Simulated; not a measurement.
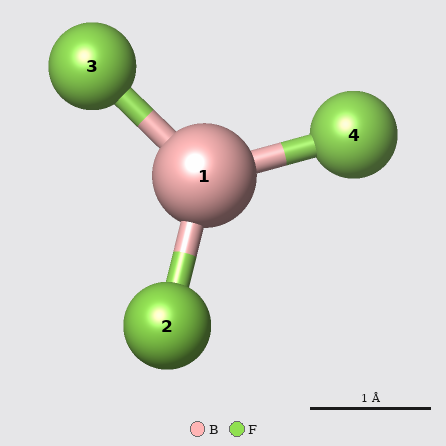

Numbered structure. Computed geometry: PBE0-D4/def2-TZVP optimisation.

**What is the geometry at B1?**

B1 has 3 neighbours (F2 at 1.31, F3 at 1.31, F4 at 1.31 Å); the arrangement is trigonal planar.

Cost: the PBE0-D4/def2-TZVP relaxation behind this (4 atoms in its input) took 3.8 s of wall time on 4 threads of AMD EPYC 7R13. The host was shared, so the time is rough. The program was a development build.
